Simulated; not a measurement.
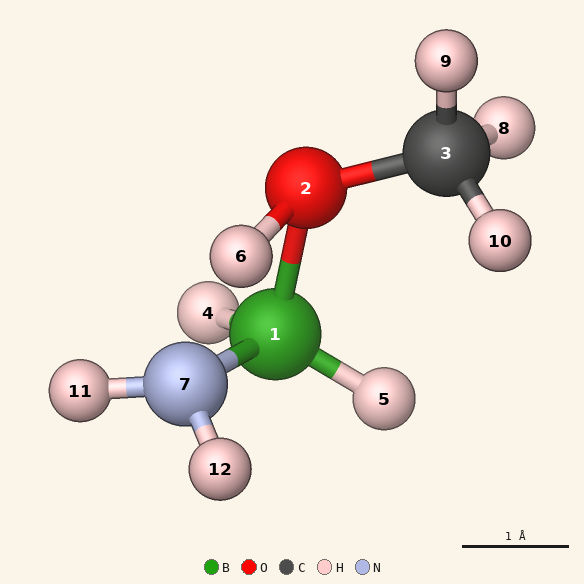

Orthographic view with a scale bar. The computed structure is the end point of a PBE0-D4/def2-TZVP saddle-point search.

Write Cartesian coordinates in Å in the frame of the picture: x to the right, y up, z towards the viewer, origin at the mean of the atomic positions.

```xyz
12
CH8BNO
B   -0.39  -0.55  -0.80
O   -0.10   0.84  -0.07
C    1.23   1.17   0.26
H   -1.03  -0.35  -1.80
H    0.64  -1.16  -0.93
H   -0.72   0.19   0.69
N   -1.24  -1.02   0.42
H    1.78   1.41  -0.66
H    1.23   2.05   0.91
H    1.74   0.34   0.76
H   -2.24  -1.09   0.29
H   -0.92  -1.83   0.93
```

Run time: the run behind this (12 atoms in its input) took 4.1 s of wall time on 4 threads of Arm Neoverse V1. The host was shared with other jobs. The program was a development build.
